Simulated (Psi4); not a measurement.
BH3: single-point calculation

- system: BH3, SMILES [H]B([H])[H]
- method: CCSD/cc-pVTZ-DK, RHF (Psi4 1.11)

The geometry comes from this level: GFN2-xTB.

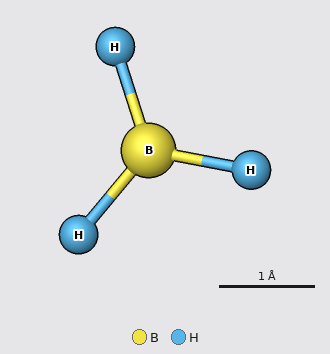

*The structure (ball-and-stick view, seen at a tilt).*

Bond lengths as drawn: B–H 1.16 Å.

**Input file (calc.dat)**
```
memory 1600 mb

molecule molecule1 {
  0 1
  B      0.000060     0.000030    -0.001400
  H      1.163870    -0.030320     0.015280
  H     -0.555340     1.023410    -0.018650
  H     -0.608600    -0.993120     0.004770
  units angstrom
}

set basis cc-pVTZ-DK
set scf_type cd
set freeze_core true

e_tot, wfn = energy("ccsd", return_wfn=True)
print_variables()
```

Hardware: 1 thread of Intel Xeon (Granite Rapids), 64 GiB of memory available, shared host.

Launched with:
```bash
psi4 calc.dat calc.out -n 1
```

**The program's output**
```
Psi4 1.11 release

   => Loading Basis Set <=

    Name: CC-PVTZ-DK
    Role: ORBITAL
    Keyword: BASIS

         ---------------------------------------------------------
                                   SCF
                              RHF Reference
                        1 Threads,   1525 MiB Core
         ---------------------------------------------------------

  ==> Geometry <==

    Molecular point group: c1
    Full point group: C1

    Geometry (in Angstrom), charge = 0, multiplicity = 1:

       Center              X                  Y                   Z               Mass
    ------------   -----------------  -----------------  -----------------  -----------------
         B            0.000017954835     0.000008618321    -0.000402188305    11.009305360000
         H            1.163827954835    -0.030341381679     0.016277811695     1.007825032230
         H           -0.555382045165     1.023388618321    -0.017652188305     1.007825032230
         H           -0.608642045165    -0.993141381679     0.005767811695     1.007825032230

  Running in c1 symmetry.

  Rotational constants: A =      8.22544  B =      8.21934  C =      4.11121 [cm^-1]
  Rotational constants: A = 246592.53440  B = 246409.58481  C = 123251.00985 [MHz]
  Nuclear repulsion =    7.603081907704702

  Charge       = 0
  Multiplicity = 1
  Electrons    = 8
  Nalpha       = 4
  Nbeta        = 4

  ==> Algorithm <==

  SCF Algorithm Type is CD.
  DIIS enabled.
  MOM disabled.
  Fractional occupation disabled.
  Guess Type is SAD.
  Energy threshold   = 1.00e-08
  Density threshold  = 1.00e-08
  Integral threshold = 1.00e-12

  ==> Primary Basis <==

  Basis Set: CC-PVTZ-DK
    Blend: CC-PVTZ-DK
    Number of shells: 28
    Number of basis functions: 72
    Number of Cartesian functions: 80
    Spherical Harmonics?: true
    Max angular momentum: 3

  ==> Integral Setup <==

  ==> CDJK: Cholesky-decomposed J/K Matrices <==

    J tasked:                     Yes
    K tasked:                     Yes
    wK tasked:                     No
    Integrals threads:              1
    Memory [MiB]:                1144
    Algorithm:                   Core
    Integral Cache:              NONE
    Schwarz Cutoff:             1E-12
    Cholesky tolerance:      1.00E-04
    No. Cholesky vectors:         309

  Minimum eigenvalue in the overlap matrix is 2.0073028509E-03.
  Reciprocal condition number of the overlap matrix is 3.6028339448E-04.
    Using symmetric orthogonalization.

  ==> Pre-Iterations <==

  SCF Guess: Superposition of Atomic Densities via on-the-fly atomic UHF (no occupation information).

   -------------------------
    Irrep   Nso     Nmo
   -------------------------
     A         72      72
   -------------------------
    Total      72      72
   -------------------------

  ==> Iterations <==

                        Total Energy        Delta E     RMS |[F,P]|

   @RHF iter SAD:   -25.68398644375426   -2.56840e+01   0.00000e+00
   @RHF iter   1:   -26.39149064844542   -7.07504e-01   1.27942e-03 ADIIS/DIIS
   @RHF iter   2:   -26.39851880980940   -7.02816e-03   3.02548e-04 ADIIS/DIIS
   @RHF iter   3:   -26.39909308618009   -5.74276e-04   6.90587e-05 DIIS
   @RHF iter   4:   -26.39912949319848   -3.64070e-05   1.12897e-05 DIIS
   @RHF iter   5:   -26.39913042574121   -9.32543e-07   7.03625e-07 DIIS
   @RHF iter   6:   -26.39913042908127   -3.34007e-09   5.58848e-08 DIIS
   @RHF iter   7:   -26.39913042909922   -1.79448e-11   7.02699e-09 DIIS
  Energy and wave function converged.

  ==> Post-Iterations <==

    Orbital Energies [Eh]
    ---------------------

    Doubly Occupied:

       1A     -7.602473     2A     -0.710493     3A     -0.502989
       4A     -0.502938

    Virtual:

       5A      0.060935     6A      0.209463     7A      0.209486
       8A      0.217972     9A      0.283461    10A      0.283476
      11A      0.326657    12A      0.356306    13A      0.526367
      14A      0.526371    15A      0.564259    16A      0.564286
      17A      0.598614    18A      0.782315    19A      0.881108
      20A      0.881233    21A      0.952506    22A      1.125124
      23A      1.143957    24A      1.143964    25A      1.213804
      26A      1.214015    27A      1.465422    28A      1.465642
      29A      1.559399    30A      1.686370    31A      1.729328
      32A      1.729486    33A      1.918543    34A      2.011579
      35A      2.011611    36A      2.139974    37A      2.140022
      38A      2.206143    39A      2.251136    40A      2.283088
      41A      2.283329    42A      2.431626    43A      2.808547
      44A      2.808689    45A      3.065483    46A      3.065745
      47A      3.336756    48A      3.485772    49A      3.813555
      50A      3.813729    51A      3.918373    52A      3.918789
      53A      4.097381    54A      4.111373    55A      4.144724
      56A      4.293416    57A      4.293473    58A      4.294263
      59A      4.294550    60A      4.480261    61A      4.630404
      62A      4.630423    63A      4.767429    64A      4.820822
      65A      4.821372    66A      5.036634    67A      5.037151
      68A      5.231697    69A      5.231975    70A      5.454533
      71A      5.832133    72A     10.148350

    Final Occupation by Irrep:
              A
    DOCC [     4 ]
    NA   [     4 ]
    NB   [     4 ]

  @RHF Final Energy:   -26.39913042909922

   => Energetics <=

    Nuclear Repulsion Energy =              7.6030819077047020
    One-Electron Energy =                 -49.3666384127190625
    Two-Electron Energy =                  15.3644260759151443
    Total Energy =                        -26.3991304290992197

Computation Completed

Properties will be evaluated at   0.000000,   0.000000,   0.000000 [a0]

Properties computed using the SCF density matrix

 Multipole Moments:

 ------------------------------------------------------------------------------------
     Multipole            Electronic (a.u.)      Nuclear  (a.u.)        Total (a.u.)
 ------------------------------------------------------------------------------------

 L = 1.  Multiply by 2.5417464519 to convert [e a0] to [Debye]
 Dipole X            :          0.0004028           -0.0002010            0.0002018
 Dipole Y            :          0.0002185           -0.0000965            0.0001221
 Dipole Z            :         -0.0063194            0.0045023           -0.0018171
 Magnitude           :                                                    0.0018324

 ------------------------------------------------------------------------------------

	total time  =          1 seconds =       0.02 minutes
 MINTS: Wrapper to libmints.

   Calculation information:
      Number of threads:                 1
      Number of atoms:                   4
      Number of AO shells:              28
      Number of SO shells:              28
      Number of primitives:             50
      Number of atomic orbitals:        80
      Number of basis functions:        72

      Number of irreps:                  1
      Integral cutoff                 1.00e-12
      Number of functions per irrep: [  72 ]

 OEINTS: Overlap, kinetic, potential, dipole, and quadrupole integrals
         stored in file 35.

      Computing two-electron integrals...done
      Computed 3343546 non-zero two-electron integrals.
        Stored in file 33.

	Wfn Parameters:
	--------------------
	Wavefunction         = CCSD
	Number of irreps     = 1
	Number of MOs        = 72
	Number of active MOs = 71
	AO-Basis             = NONE
	Semicanonical        = false
	Reference            = RHF
	Print Level          = 1

	IRREP	# MOs	# FZDC	# DOCC	# SOCC	# VIRT	# FZVR
	-----	-----	------	------	------	------	------
	 A	   72	    1	    3	    0	    68	    0
	Transforming integrals...
	IWL integrals will be deleted.
	(OO|OO)...
	Presorting SO-basis two-electron integrals.
	Sorting File: SO Ints (nn|nn) nbuckets = 1
	Constructing frozen core operators
	Starting first half-transformation.
	Sorting half-transformed integrals.
	First half integral transformation complete.
	Starting second half-transformation.
	Two-electron integral transformation complete.
	(OO|OV)...
	Starting second half-transformation.
	Two-electron integral transformation complete.
	(OO|VV)...
	Starting second half-transformation.
	Two-electron integral transformation complete.
	(OV|OO)...
	Starting first half-transformation.
	Sorting half-transformed integrals.
	First half integral transformation complete.
	Starting second half-transformation.
	Two-electron integral transformation complete.
	(OV|OV)...
	Starting second half-transformation.
	Two-electron integral transformation complete.
	(OV|VV)...
	Starting second half-transformation.
	Two-electron integral transformation complete.
	(VV|OO)...
	Starting first half-transformation.
	Sorting half-transformed integrals.
	First half integral transformation complete.
	Starting second half-transformation.
	Two-electron integral transformation complete.
	(VV|OV)...
	Starting second half-transformation.
	Two-electron integral transformation complete.
	(VV|VV)...
	Starting second half-transformation.
	Two-electron integral transformation complete.
	Frozen core energy     =    -24.71092964308817

	Size of irrep 0 of <ab|cd> integrals:     21.381 (MW) /    171.051 (MB)
	Total:                                    21.381 (MW) /    171.051 (MB)

	Size of irrep 0 of <ia|bc> integrals:      0.943 (MW) /      7.546 (MB)
	Total:                                     0.943 (MW) /      7.546 (MB)

	Size of irrep 0 of tijab amplitudes:       0.042 (MW) /      0.333 (MB)
	Total:                                     0.042 (MW) /      0.333 (MB)

	Nuclear Rep. energy          =      7.60308190770470
	SCF energy                   =    -26.39913042909922
	One-electron energy          =    -15.14973479077902
	Two-electron energy          =      5.85847084728885
	Reference energy             =    -26.39911167887365

	total time  =          2 seconds =       0.03 minutes
            **************************
            *                        *
            *        CCENERGY        *
            *                        *
            **************************

    Nuclear Rep. energy (wfn)     =    7.603081907704702
    SCF energy          (wfn)     =  -26.399130429099220
    Reference energy    (file100) =  -26.399111678873648

    Input parameters:
    -----------------
    Wave function   =     CCSD
    Reference wfn   =     RHF
    Brueckner       =     No
    Memory (Mbytes) =     1600.0
    Maxiter         =     50
    R_Convergence   =     1.0e-07
    E_Convergence   =     1.0e-06
    Restart         =     Yes
    DIIS            =     Yes
    AO Basis        =     NONE
    ABCD            =     NEW
    Cache Level     =     2
    Cache Type      =     LOW
    Print Level     =     1
    Num. of threads =     1
    # Amps to Print =     10
    Print MP2 Amps? =     No
    Analyze T2 Amps =     No
    Print Pair Ener =     No
    Local CC        =     No
    SCS-MP2         =     False
    SCSN-MP2        =     False
    SCS-CCSD        =     False

MP2 correlation energy -0.1134113371842880
                Solving CC Amplitude Equations
                ------------------------------
  Iter             Energy              RMS        T1Diag      D1Diag    New D1Diag    D2Diag
  ----     ---------------------    ---------   ----------  ----------  ----------   --------
     0        -0.113411337184288    0.000e+00    0.000000    0.000000    0.000000    0.109665
     1        -0.129400772587960    3.935e-02    0.004021    0.005778    0.005778    0.129157
     2        -0.134784478339872    1.254e-02    0.005642    0.008407    0.008407    0.137275
     3        -0.134887500705349    1.861e-03    0.006001    0.008999    0.008999    0.137854
     4        -0.134885962756530    4.381e-04    0.006074    0.009121    0.009121    0.137921
     5        -0.134881661200030    1.216e-04    0.006099    0.009156    0.009156    0.137908
     6        -0.134881930805099    3.409e-05    0.006105    0.009164    0.009164    0.137904
     7        -0.134882282362026    9.716e-06    0.006106    0.009165    0.009165    0.137903
     8        -0.134882215502996    2.498e-06    0.006105    0.009165    0.009165    0.137903
     9        -0.134882204008808    4.758e-07    0.006105    0.009165    0.009165    0.137903
    10        -0.134882208538013    1.264e-07    0.006105    0.009165    0.009165    0.137903
    11        -0.134882208301692    2.582e-08    0.006105    0.009165    0.009165    0.137903

    Iterations converged.

    Largest TIA Amplitudes:
              0  12         0.0061873092
              0   3        -0.0054365702
              2   4         0.0049907392
              1   5         0.0049841992
              2  10        -0.0045264761
              1  11         0.0045254359
              2  26        -0.0030659833
              1  27         0.0030640544
              1   1        -0.0029697491
              2   2         0.0029686372

    Largest TIjAb Amplitudes:
      0   0   0   0        -0.0375559016
      2   2   4   4        -0.0271914579
      1   1   5   5        -0.0271820329
      0   0   0   7         0.0256011276
      0   0   7   0         0.0256011276
      2   2  10  10        -0.0226393474
      1   1  11  11        -0.0225973437
      0   1   0   9         0.0223508612
      1   0   9   0         0.0223508612
      0   2   0   8        -0.0223504848

    SCF energy       (wfn)                    =  -26.399130429099220
    Reference energy (file100)                =  -26.399111678873648

    Opposite-spin MP2 correlation energy      =   -0.101963527774731
    Same-spin MP2 correlation energy          =   -0.011447809409556
    Singles MP2 correlation energy            =   -0.000000000000000
    MP2 correlation energy                    =   -0.113411337184288
      * MP2 total energy                      =  -26.512523016057937

    Opposite-spin CCSD correlation energy     =   -0.122553619133555
    Same-spin CCSD correlation energy         =   -0.012328589168137
    Singles CCSD correlation energy           =    0.000000000000000
    CCSD correlation energy                   =   -0.134882208301692
      * CCSD total energy                     =  -26.533993887175342

  Variable Map:
  ----------------------------------------------------------------------------
  "CC D1 DIAGNOSTIC"                      =>       0.009165063487
  "CC D2 DIAGNOSTIC"                      =>       0.137903008826
  "CC NEW D1 DIAGNOSTIC"                  =>       0.009165063487
  "CC T1 DIAGNOSTIC"                      =>       0.006105295761
  "CCSD CORRELATION ENERGY"               =>      -0.134882208302
  "CCSD DOUBLES ENERGY"                   =>      -0.134882208302
  "CCSD ITERATIONS"                       =>      11.000000000000
  "CCSD OPPOSITE-SPIN CORRELATION ENERGY" =>      -0.122553619134
  "CCSD SAME-SPIN CORRELATION ENERGY"     =>      -0.012328589168
  "CCSD SINGLES ENERGY"                   =>       0.000000000000
  "CCSD TOTAL ENERGY"                     =>     -26.533993887175
  "CURRENT CORRELATION ENERGY"            =>      -0.134882208302
  "CURRENT ENERGY"                        =>     -26.533993887175
  "CURRENT REFERENCE ENERGY"              =>     -26.399130429099
  "DD SOLVATION ENERGY"                   =>       0.000000000000
  "HF KINETIC ENERGY"                     =>      26.482018423073
  "HF POTENTIAL ENERGY"                   =>     -52.881148852172
  "HF TOTAL ENERGY"                       =>     -26.399130429099
  "HF VIRIAL RATIO"                       =>       1.996870027328
  "MP2 CORRELATION ENERGY"                =>      -0.113411337184
  "MP2 DOUBLES ENERGY"                    =>      -0.113411337184
  "MP2 OPPOSITE-SPIN CORRELATION ENERGY"  =>      -0.101963527775
  "MP2 SAME-SPIN CORRELATION ENERGY"      =>      -0.011447809410
  "MP2 SINGLES ENERGY"                    =>      -0.000000000000
  "MP2 TOTAL ENERGY"                      =>     -26.512523016058
  "NUCLEAR REPULSION ENERGY"              =>       7.603081907705
  "ONE-ELECTRON ENERGY"                   =>     -49.366638412719
  "PCM POLARIZATION ENERGY"               =>       0.000000000000
  "PE ENERGY"                             =>       0.000000000000
  "SCF ITERATION ENERGY"                  =>     -26.399130429099
  "SCF ITERATIONS"                        =>       7.000000000000
  "SCF TOTAL ENERGY"                      =>     -26.399130429099
  "TWO-ELECTRON ENERGY"                   =>      15.364426075915

  Array Variable Map:
  ----------------------------------------------------------------------------
  "CURRENT DIPOLE"                        =>       0.000201813820 ... -0.001817141186 1 by 3
  "SCF DIPOLE"                            =>       0.000201813820 ... -0.001817141186 1 by 3
  "SCF TOTAL ENERGIES"                    =>     -25.683986443754 ... -26.399130429099 1 by 8

    Psi4 run time: 0:00:03.72
```

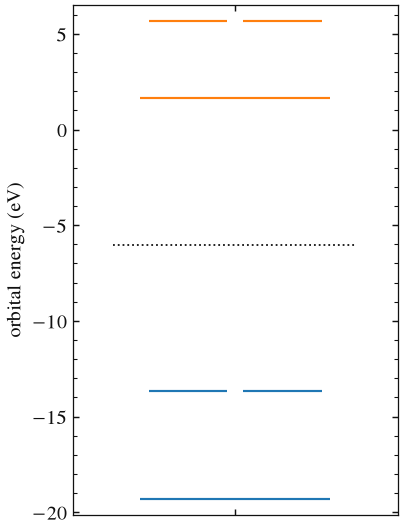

*Orbital energies near the frontier (SCF reference); the dotted line parts filled from empty levels, and levels within 0.02 eV of each other stand side by side.*

Highest filled −13.69 eV, lowest empty 1.66 eV, 15.35 eV apart.

**Results in brief**

- outcome: converged
- total energy: −26.533994 hartree
- SCF energy: −26.399130 hartree
- MP2 energy: −26.512523 hartree
- CCSD energy: −26.533994 hartree
- correlation energy: −0.134882 hartree
- basis functions: 72
- T1 diagnostic: 0.006
- HOMO of the SCF reference: −13.69 eV
- LUMO of the SCF reference: 1.66 eV
- wall time: 4.8 s
- peak memory: 0.55 GiB
